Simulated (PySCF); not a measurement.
**NMR shielding calculation, with input and output: C7H14SSi**

C7H14SSi, computed with GIAO PBE0/pcSseg-1 NMR shielding, non-relativistic, IEF-PCM chloroform (PySCF 2.14.0).

The geometry comes from this level: PBE0-D3(BJ)/def2-SVP. It belongs to a series of runs on one base structure; here: solvent chloroform. Figures and captions count atoms from 1; the log counts them from 0 in places.

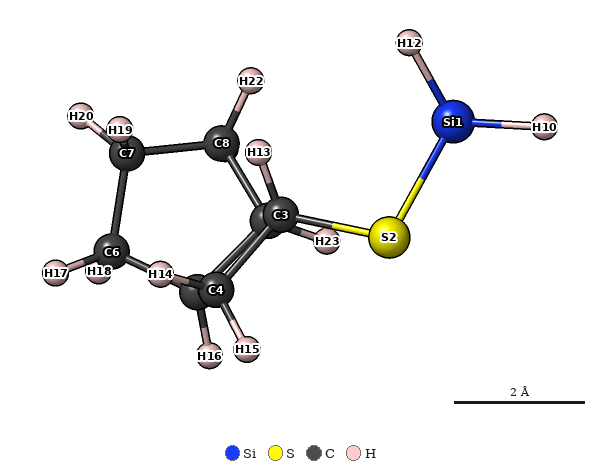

*The structure as given in the input (ball-and-stick view, seen at a tilt; atoms are numbered from 1 in the order of the input).*

Bond lengths as drawn: C–C 1.53 to 1.56 Å, C–H 1.10 Å, C–S 1.83 Å, H–Si 1.49 to 1.50 Å and S–Si 2.14 Å.

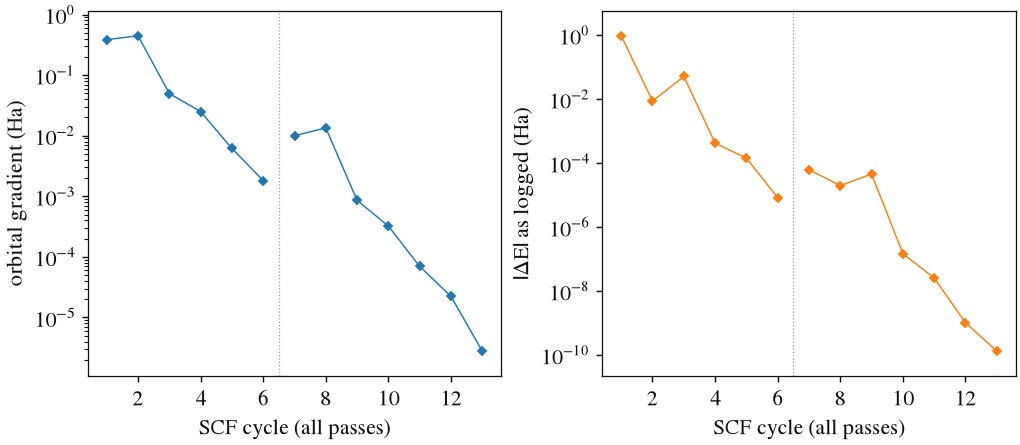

*Convergence of the self-consistent field: orbital gradient and size of the energy change against the SCF cycle. The dotted line marks the change from a coarse to the final integration grid.*

The first 6 cycles use a coarse grid, the final grid takes over at cycle 7, and the field converges after 13 cycles in all.

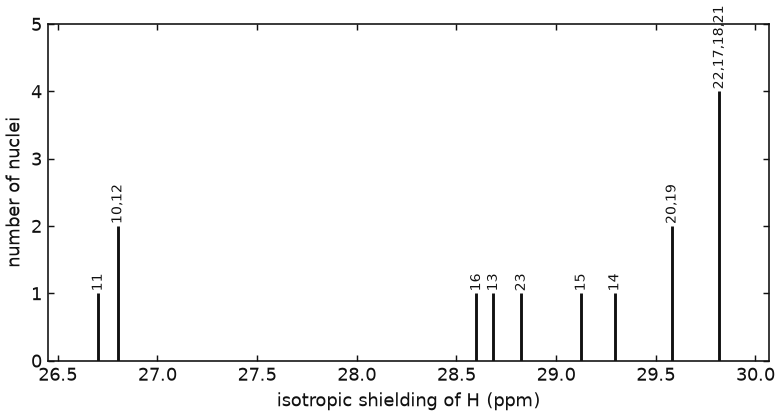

*Isotropic shieldings of the hydrogen nuclei in this fixed geometry, labelled by atom number; shielding grows to the right, so chemical shift grows to the left.*

The least shielded is H11 (26.7 ppm), the most shielded H21 (29.8 ppm).

The input that produced these results follows, with the program's output.

The input
```
{"job": {"kind": "nmr", "xc": "PBE0", "basis": "pcSseg-1", "solvent": "chloroform", "pop": true}, "charge": 0, "multiplicity": 1}
Si     3.543975     0.763800    -0.775021
S      2.699255    -1.063032    -0.051139
C      1.015359    -0.459979     0.317608
C      0.055889    -1.569120     0.789022
C     -0.930357    -1.205987    -0.342388
C     -2.169801    -0.406485     0.062919
C     -1.667493     1.024944     0.271305
C     -0.616085     1.197334    -0.828381
C      0.088448    -0.154962    -0.883224
H      4.972938     0.476839    -1.087703
H      2.846943     1.249211    -2.006240
H      3.447952     1.839988     0.260220
H      1.096377     0.380231     1.025818
H     -0.323568    -1.447605     1.815287
H      0.481319    -2.578498     0.694834
H     -1.170998    -2.044124    -1.011174
H     -2.678268    -0.824772     0.946160
H     -2.897478    -0.420930    -0.765708
H     -1.197483     1.124996     1.265207
H     -2.470511     1.776094     0.226289
H     -1.112183     1.392414    -1.794007
H      0.078673     2.032966    -0.644952
H      0.551124    -0.377688    -1.854819
```

The first line tells a small driver script what to run in PySCF; the rest is the geometry in Å.

Launched with:
```bash
OMP_NUM_THREADS=1 python <driver script> task.json out
```

Log
```
coarse grid: 19536 points
cycle   1  E = -962.0970934542  dE =  9.561e-01  |g| = 3.856e-01  |ddm| = 4.338e+00
cycle   2  E = -962.0883806352  dE =  8.713e-03  |g| = 4.456e-01  |ddm| = 8.526e-01
cycle   3  E = -962.1396635234  dE = -5.128e-02  |g| = 4.970e-02  |ddm| = 4.828e-01
cycle   4  E = -962.1400844730  dE = -4.209e-04  |g| = 2.502e-02  |ddm| = 8.230e-02
cycle   5  E = -962.1402272144  dE = -1.427e-04  |g| = 6.161e-03  |ddm| = 3.314e-02
cycle   6  E = -962.1402354873  dE = -8.273e-06  |g| = 1.815e-03  |ddm| = 7.118e-03
final grid: 177336 points
cycle   7  E = -962.1994794613  dE = -6.180e-05  |g| = 9.997e-03  |ddm| = 5.008e-02
cycle   8  E = -962.1994596393  dE =  1.982e-05  |g| = 1.345e-02  |ddm| = 2.354e-02
cycle   9  E = -962.1995049640  dE = -4.532e-05  |g| = 8.568e-04  |ddm| = 1.400e-02
cycle  10  E = -962.1995051112  dE = -1.472e-07  |g| = 3.220e-04  |ddm| = 1.265e-03
cycle  11  E = -962.1995051366  dE = -2.543e-08  |g| = 6.968e-05  |ddm| = 3.817e-04
cycle  12  E = -962.1995051377  dE = -1.019e-09  |g| = 2.224e-05  |ddm| = 9.332e-05
cycle  13  E = -962.1995051378  dE = -1.314e-10  |g| = 2.776e-06  |ddm| = 2.370e-05
converged SCF energy = -962.1995051378

GIAO shielding tensors (ppm)
atom      isotropic    diamagn.    paramagn.     s11        s22        s33       span
  0 Si     405.772     878.239    -472.467    356.304    396.109    464.902    108.598
  1 S      632.119    1057.916    -425.797    477.482    542.993    875.884    398.402
  2 C      141.322     251.896    -110.573    125.816    141.372    156.779     30.962
  3 C      148.757     248.492     -99.735    131.926    138.176    176.168     44.242
  4 C      149.757     251.335    -101.578    126.121    160.286    162.865     36.745
  5 C      150.214     247.416     -97.203    129.763    156.533    164.344     34.581
  6 C      157.793     248.944     -91.151    132.290    166.822    174.268     41.978
  7 C      149.315     246.557     -97.241    128.416    156.919    162.612     34.196
  8 C      132.841     249.869    -117.028    111.428    128.917    158.177     46.749
  9 H       26.789      26.868      -0.079     23.144     24.058     33.165     10.021
 10 H       26.702      28.790      -2.089     22.984     25.907     31.214      8.229
 11 H       26.811      28.182      -1.371     23.466     24.648     32.319      8.853
 12 H       28.684      33.197      -4.513     23.308     30.007     32.737      9.429
 13 H       29.293      30.396      -1.103     25.521     27.544     34.813      9.292
 14 H       29.125      31.171      -2.046     24.664     28.718     33.991      9.326
 15 H       28.600      32.350      -3.750     23.185     28.120     34.493     11.308
 16 H       29.810      29.403       0.407     25.501     26.884     37.044     11.543
 17 H       29.823      30.055      -0.232     24.481     27.122     37.866     13.385
 18 H       29.600      31.183      -1.583     26.165     27.593     35.043      8.878
 19 H       29.560      29.371       0.189     24.528     26.536     37.615     13.087
 20 H       29.832      30.921      -1.089     24.424     27.426     37.646     13.222
 21 H       29.806      31.358      -1.552     24.950     28.694     35.773     10.822
 22 H       28.824      34.055      -5.231     25.632     28.902     31.939      6.308
```

Results in brief

```json
{"quantity": "outcome", "value": "converged"}
{"quantity": "total energy", "value": "−962.199505 hartree"}
{"quantity": "HOMO", "value": "−6.85 eV"}
{"quantity": "LUMO", "value": "0.36 eV"}
{"quantity": "dipole moment", "value": "2.36 D"}
{"quantity": "isotropic shielding, Si", "value": "405.8 ppm"}
{"quantity": "isotropic shielding, S", "value": "632.1 ppm"}
{"quantity": "isotropic shielding, C", "value": "132.8 to 157.8 ppm"}
{"quantity": "isotropic shielding, H", "value": "26.7 to 29.8 ppm"}
{"quantity": "hardware", "value": "1 CPU thread, shared host"}
{"quantity": "wall time", "value": "49 s"}
{"quantity": "peak memory", "value": "1.4 GiB"}
```

Hardware: one thread of Arm Neoverse V2. The machine was shared with other jobs.
